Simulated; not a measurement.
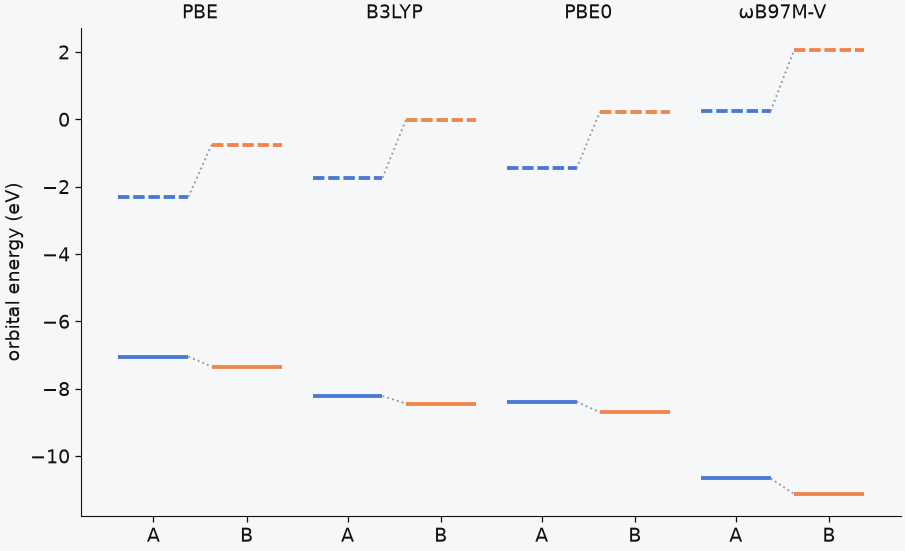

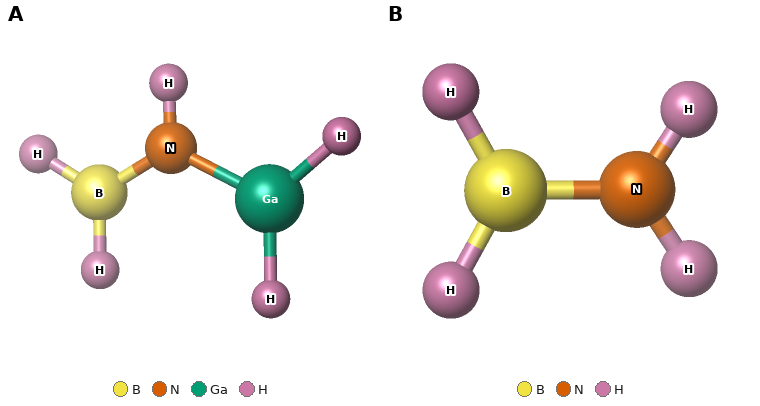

One change: A, GaBNH₅ (SMILES B[NH][GaH2]), becomes B, BNH₄ (SMILES BN). GaH₂ on N is replaced by H. HOMO (solid) and LUMO (dashed) computed in def2-TZVPP at PBE0-D4/def2-TZVP geometries, both minima by their frequencies, gas phase. Empty levels above zero depend strongly on the basis.

> What does the change do to HOMO and LUMO?

PBE: the HOMO falls by 0.30 eV, the LUMO rises by 1.55 eV, and the separation goes from 4.74 to 6.59 eV. B3LYP: the HOMO falls by 0.22 eV, the LUMO rises by 1.71 eV, and the separation goes from 6.48 to 8.41 eV. PBE0: the HOMO falls by 0.31 eV, the LUMO rises by 1.68 eV, and the separation goes from 6.93 to 8.92 eV. ωB97M-V: the HOMO falls by 0.46 eV, the LUMO rises by 1.80 eV, and the separation goes from 10.91 to 13.18 eV.

> Do the functionals agree on the effect?

They agree on the direction for both levels; the HOMO shift lies between −0.46 and −0.22 eV and the LUMO shift between 1.55 and 1.80 eV, while the separations themselves differ by up to 6.6 eV between functionals.
